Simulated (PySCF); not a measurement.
## Run report: C$_{6}$H$_{8}$O$_{2}$, spin–spin coupling calculation

The run: spin–spin coupling calculation of C$_{6}$H$_{8}$O$_{2}$, SMILES C=COCC(=O)C=C. Method and program: B3LYP/6-31G* H:pcJ-1 indirect spin-spin coupling, non-relativistic, gas phase (PySCF 2.14.0).

The geometry comes from this level: GFN2-xTB.

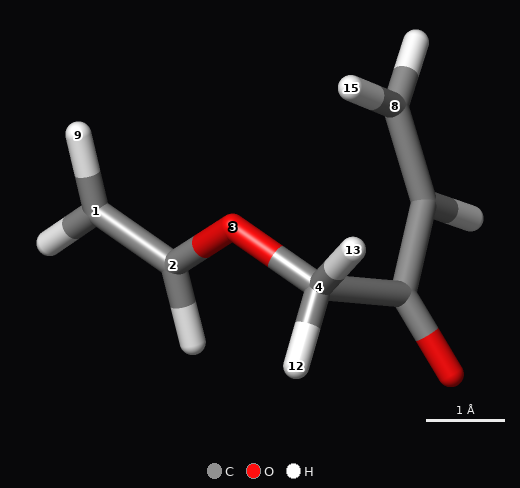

Fig. 1: The structure (stick view, seen at a tilt; atoms are numbered from 1 in the order of the input).

### Key numbers

- outcome: converged
- total energy: −383.833430 hartree
- HOMO: −6.21 eV
- LUMO: −1.77 eV
- dipole moment: 1.78 D
- hardware: 1 CPU thread, shared host
- wall time: 26 s
- peak memory: 0.88 GiB

### The input
```
{"job": {"xc": "B3LYP", "basis": {"default": "6-31G*", "H": "pcJ-1"}, "nuclei": ["H", "F", "P", "Si", "B"], "kind": "j"}, "charge": 0, "multiplicity": 1}
C     -2.480222     0.889042    -0.247568
C     -1.621991    -0.114509    -0.192647
O     -0.761845    -0.271861     0.853445
C      0.199903    -1.286346     0.703216
C      1.233511    -1.043839    -0.401809
O      1.648856    -1.973993    -1.055215
C      1.707188     0.332801    -0.619850
C      1.573565     1.336359     0.238753
H     -2.521963     1.628669     0.530779
H     -3.164114     0.983166    -1.068264
H     -1.564023    -0.869924    -0.969323
H     -0.271895    -2.260520     0.512563
H      0.733432    -1.343720     1.658336
H      2.242675     0.463828    -1.551652
H      1.064715     1.227512     1.181048
H      1.974608     2.312280     0.019512
```

The first line tells a small driver script what to run in PySCF; the rest is the geometry in Å.

Run as:
```bash
OMP_NUM_THREADS=1 python <driver script> task.json out
```

### Output
```
coarse grid: 13648 points
cycle   1  E = -383.7041508970  dE =  1.216e+00  |g| = 9.703e-01  |ddm| = 3.707e+00
cycle   2  E = -383.1245048666  dE =  5.796e-01  |g| = 1.937e+00  |ddm| = 2.578e+00
cycle   3  E = -383.8783566142  dE = -7.539e-01  |g| = 2.948e-01  |ddm| = 2.012e+00
cycle   4  E = -383.8967132645  dE = -1.836e-02  |g| = 1.068e-01  |ddm| = 3.458e-01
cycle   5  E = -383.8986323527  dE = -1.919e-03  |g| = 4.160e-02  |ddm| = 1.095e-01
cycle   6  E = -383.8990073959  dE = -3.750e-04  |g| = 9.242e-03  |ddm| = 3.865e-02
cycle   7  E = -383.8990258809  dE = -1.849e-05  |g| = 3.860e-03  |ddm| = 9.727e-03
cycle   8  E = -383.8990291985  dE = -3.318e-06  |g| = 8.711e-04  |ddm| = 3.155e-03
final grid: 132640 points
cycle   9  E = -383.8334170178  dE = -3.642e-05  |g| = 7.167e-03  |ddm| = 2.432e-02
cycle  10  E = -383.8333998697  dE =  1.715e-05  |g| = 1.149e-02  |ddm| = 1.493e-02
cycle  11  E = -383.8334283484  dE = -2.848e-05  |g| = 2.939e-03  |ddm| = 1.083e-02
cycle  12  E = -383.8334300864  dE = -1.738e-06  |g| = 2.989e-04  |ddm| = 2.423e-03
cycle  13  E = -383.8334300977  dE = -1.130e-08  |g| = 1.759e-04  |ddm| = 3.336e-04
cycle  14  E = -383.8334301033  dE = -5.681e-09  |g| = 4.338e-05  |ddm| = 1.697e-04
cycle  15  E = -383.8334301038  dE = -4.134e-10  |g| = 1.487e-05  |ddm| = 4.893e-05
```

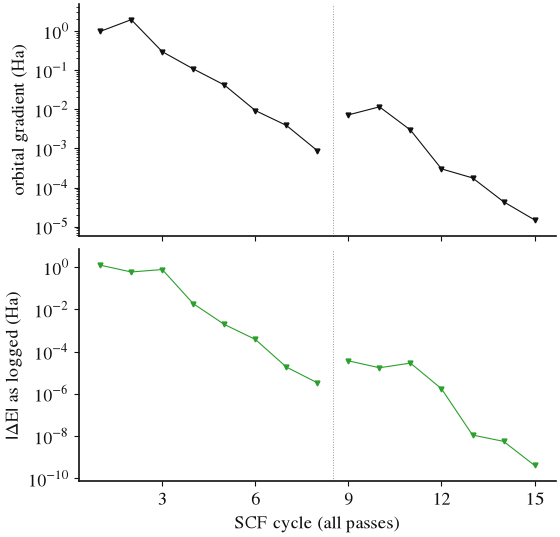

Fig. 2: Convergence of the self-consistent field: orbital gradient and size of the energy change against the SCF cycle. The dotted line marks the change from a coarse to the final integration grid. The first 8 cycles use a coarse grid, the final grid takes over at cycle 9, and the field converges after 15 cycles in all.

```
converged SCF energy = -383.8334301038

Indirect spin-spin couplings (Hz)
  i      j    bonds     total        FC       PSO       DSO        SD
  8 H    9 H    2     -3.398    -2.722     2.975    -3.651         -
  8 H   10 H    3     12.806    14.347     1.679    -3.220         -
  8 H   11 H    5     -0.705    -0.268     0.837    -1.275         -
  8 H   12 H    5     -0.339    -0.027     0.643    -0.955         -
  8 H   13 H    7     -0.247    -0.002     0.456    -0.701         -
  8 H   14 H    8      0.245     0.030    -0.518     0.733         -
  9 H   10 H    3      7.270     7.685     0.101    -0.516         -
  9 H   11 H    5     -0.790    -0.456     0.601    -0.936         -
  9 H   12 H    5     -0.411     0.070     0.990    -1.471         -
  9 H   13 H    7     -0.177    -0.002     0.345    -0.519         -
  9 H   14 H    8     -0.249     0.014     0.470    -0.733         -
  9 H   15 H    8     -0.222    -0.028     0.392    -0.586         -
 10 H   11 H    4      0.483    -0.127    -1.070     1.681         -
 10 H   12 H    4     -1.089    -0.515     1.327    -1.900         -
 10 H   14 H    7     -0.341    -0.055     0.626    -0.912         -
 10 H   15 H    7     -0.319    -0.006     0.637    -0.951         -
 11 H   12 H    2    -16.734   -16.485     1.525    -1.774         -
 11 H   13 H    4      1.237     1.773     1.162    -1.699         -
 11 H   14 H    5     -0.359     0.044     0.905    -1.308         -
 11 H   15 H    5     -0.709    -0.163     1.090    -1.636         -
 12 H   13 H    4     -1.369    -0.832     1.114    -1.651         -
 12 H   14 H    5      0.780     0.246    -1.148     1.682         -
 13 H   14 H    3     18.452    19.990     1.556    -3.094         -
 13 H   15 H    3     13.214    13.667     0.121    -0.574         -
 14 H   15 H    2     -0.597     0.092     2.571    -3.260         -
```

Hardware: one thread of Arm Neoverse V1. The machine was shared with other jobs.
